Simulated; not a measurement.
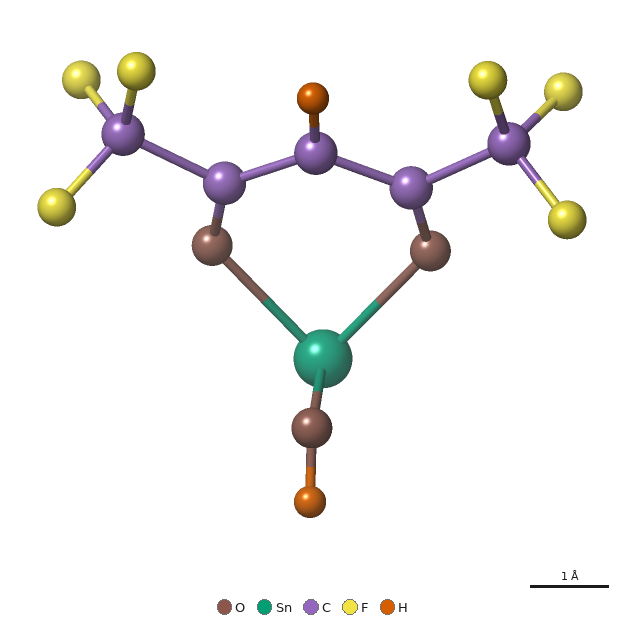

The structure as it stands in the input.

The calculation was set up as follows.

```yaml
crystal:
  periodic: [false, false, false]
  atoms:
    - {symbol: O, position_ang: [-1.541462, -1.232019, 2.187055]}
    - {symbol: Sn, position_ang: [-1.723412, -2.216038, 0.477429]}
    - {symbol: O, position_ang: [-1.832510, -0.270689, -0.517921]}
    - {symbol: C, position_ang: [-0.932787, 0.600797, -0.582634]}
    - {symbol: C, position_ang: [-1.455575, 1.970291, -1.049054]}
    - {symbol: F, position_ang: [-2.428735, 2.385424, -0.244621]}
    - {symbol: F, position_ang: [-1.948247, 1.865171, -2.282915]}
    - {symbol: F, position_ang: [-0.504381, 2.903203, -1.063937]}
    - {symbol: C, position_ang: [0.425019, 0.459183, -0.324148]}
    - {symbol: C, position_ang: [0.989479, -0.768131, 0.000823]}
    - {symbol: C, position_ang: [2.517205, -0.858903, 0.156368]}
    - {symbol: F, position_ang: [3.015318, -1.667601, -0.778597]}
    - {symbol: F, position_ang: [2.825788, -1.358741, 1.348570]}
    - {symbol: F, position_ang: [3.115100, 0.325793, 0.036665]}
    - {symbol: O, position_ang: [0.414232, -1.870687, 0.164011]}
    - {symbol: H, position_ang: [-2.021263, -1.585303, 2.938905]}
    - {symbol: H, position_ang: [1.067432, 1.317850, -0.425997]}
basis:
  gaussian: {orbitals: def2-SVP}
hamiltonian: {xc: {name: revPBE}}
md: {timestep: 1 fs, n_steps: 30, ensemble: nvt_langevin, temperature: 1500, initial_velocities: maxwell_boltzmann, friction: 0.01, seed: 210}
```

Command:

```sh
dft run in.yaml --threads 11 --pin off --events-out ev --progress --plain --max-ram 120832MiB --backend cuda --devices 0, --max-vram 75GiB
```

What the program printed (its end):

```
mean field -33463.34032055 eV, -1229.7550745135 hartree, gradient 2.6e-5 eV, S^2 0.000000; 1 other end points of the search recorded, 0 dependent functions left out
the calculation of the forces begins
reference -33463.34036672 eV, -1229.7550762103 hartree; 66, 66 occupied and 166, 166 virtual orbitals, 2514 factors
md step    30: t =    30.00 fs  T =  1011.8 K  F+E_penalty+E_count = -33463.34032055 eV  E_kin = 2.223307 eV  (41 SCF iters)
Total energy: -33463.34036672 eV, -1229.7550762103 hartree
Atom 0 at    -1.359690    -1.399616     2.456377 Å, force    -1.668281    -0.348312    -0.443412 eV/Å
Atom 1 at    -1.690974    -2.358088     0.594934 Å, force     0.691712     0.821922     0.379661 eV/Å
Atom 2 at    -1.843383    -0.386810    -0.712248 Å, force    -0.589213     0.752189    -0.034137 eV/Å
Atom 3 at    -1.002512     0.579090    -0.809481 Å, force     0.725065    -2.479856     1.883594 eV/Å
Atom 4 at    -1.589357     1.998157    -1.043464 Å, force     0.635686    -0.231129    -0.368192 eV/Å
Atom 5 at    -2.510444     2.343838    -0.058964 Å, force     1.273878    -0.235532    -1.607799 eV/Å
Atom 6 at    -2.203478     1.885339    -2.283615 Å, force     0.307278     1.191521     1.247528 eV/Å
Atom 7 at    -0.535516     2.947117    -1.064418 Å, force    -2.087063    -0.999408    -0.185866 eV/Å
Atom 8 at     0.391584     0.347690    -0.535396 Å, force    -1.758930    -0.115862     0.332597 eV/Å
Atom 9 at     1.064701    -0.800713    -0.028101 Å, force    -3.662661     0.472525    -2.449643 eV/Å
Atom 10 at     2.524687    -0.654719    -0.014123 Å, force     2.448127    -0.169119     2.435904 eV/Å
Atom 11 at     3.061662    -1.406327    -1.017229 Å, force     0.235304     0.971696     0.678193 eV/Å
Atom 12 at     2.995861    -1.145452     1.245149 Å, force    -0.213747     0.511567    -1.895547 eV/Å
Atom 13 at     2.912364     0.690632    -0.050204 Å, force     0.208512    -1.914294    -0.439722 eV/Å
Atom 14 at     0.522437    -1.963727     0.064680 Å, force     0.409455    -0.138330     1.089958 eV/Å
Atom 15 at    -2.282326    -1.362437     2.883453 Å, force     1.447250    -0.062555    -0.503959 eV/Å
Atom 16 at     0.949528     1.203162    -0.699969 Å, force     1.597629     1.972978    -0.119158 eV/Å
Dipole moment:    -0.597514    -0.373158    -0.032998 e Å
```

The run converged.

Run time: the run behind this (17 atoms in its input) took 18 s (wall time) on one NVIDIA H100 GPU, with 11 threads of AMD EPYC 7R13. The host was shared, so the time is rough. The program was a development build.
